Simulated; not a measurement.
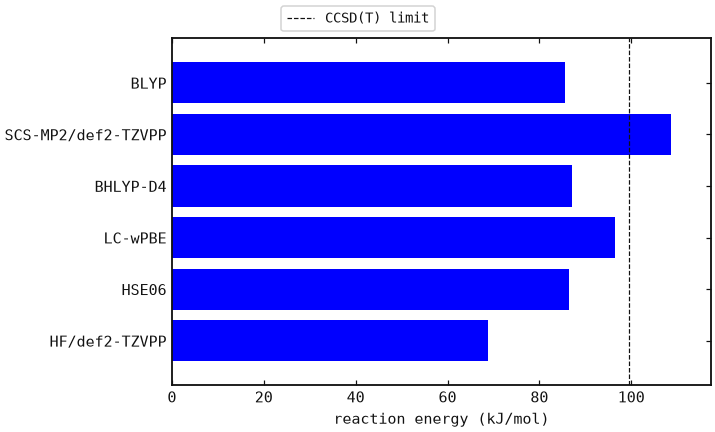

Electronic reaction energy of AlHOClF ([OH][Al]([F])[Cl]) + Cl ([Cl]) [doublet] → AlOClF ([O][Al]([F])[Cl]) [doublet] + HCl (Cl) (SMILES in brackets) at several levels (functionals in def2-TZVPP unless a basis is named), isolated molecules at PBE0-D4 triple-zeta geometries, minima by their frequencies, no zero-point or thermal terms. The line is frozen-core CCSD(T) at the basis limit (MP2 extrapolated from triple and quadruple zeta, plus CCSD(T) less MP2 in a smaller set). No dispersion term is added to BLYP, LC-wPBE and HSE06. The distance of SCS-MP2/def2-TZVPP to the limit includes basis error.

Question: What range do the values span, the line included?

Answer: From 68.8 kJ/mol (HF/def2-TZVPP) to 108.7 kJ/mol (SCS-MP2/def2-TZVPP).

Question: Give the values.

Answer:
```tsv
level	kJ/mol	less CCSD(T) limit
BLYP	85.5	−14.0
SCS-MP2/def2-TZVPP	108.7	9.2
BHLYP-D4	87.1	−12.4
LC-wPBE	96.5	−3.0
HSE06	86.5	−13.0
HF/def2-TZVPP	68.8	−30.7
CCSD(T) limit	99.5	0.0
```
